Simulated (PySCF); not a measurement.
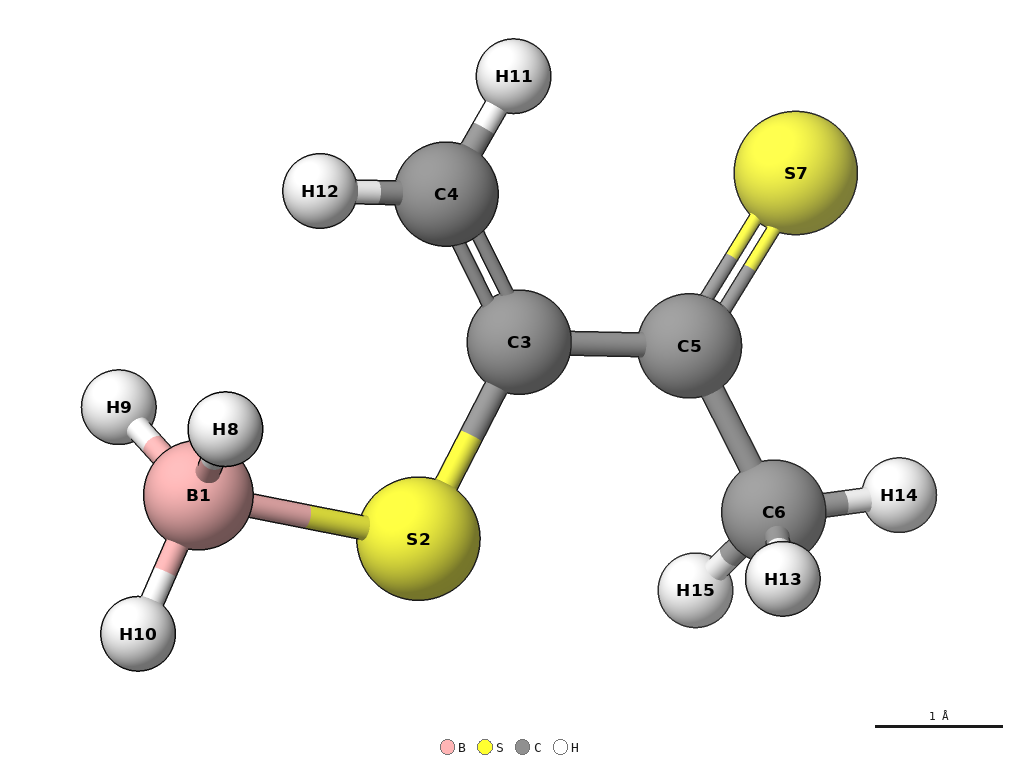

Atoms carry their numbers in the input. Charge −1, singlet. The computed structure is the end point of a GFN2-xTB optimisation. No frequency run is at hand to confirm it as a minimum.

Give these bond angles: B1–S2–C3, S2–B1–H8, S2–B1–H9, S2–B1–H10, S2–C3–C5, C3–C4–H11, C3–C4–H12, C3–C5–C6, C3–C5–S7, C4–C3–C5, C5–C6–H13, C5–C6–H15.

| angle | degrees |
| --- | --- |
| B1–S2–C3 | 106.7 |
| S2–B1–H8 | 107.1 |
| S2–B1–H9 | 107.5 |
| S2–B1–H10 | 103.5 |
| S2–C3–C5 | 116.0 |
| C3–C4–H11 | 120.8 |
| C3–C4–H12 | 121.0 |
| C3–C5–C6 | 119.1 |
| C3–C5–S7 | 122.8 |
| C4–C3–C5 | 120.7 |
| C5–C6–H13 | 109.3 |
| C5–C6–H15 | 109.3 |

Time and hardware: the B3LYP/pcJ-1 indirect spin-spin coupling run behind this (15 atoms in its input) needed 53 s of wall time on one thread of Intel Xeon 6975P-C, with a peak memory of 1.1 GiB. The host was shared with other jobs.
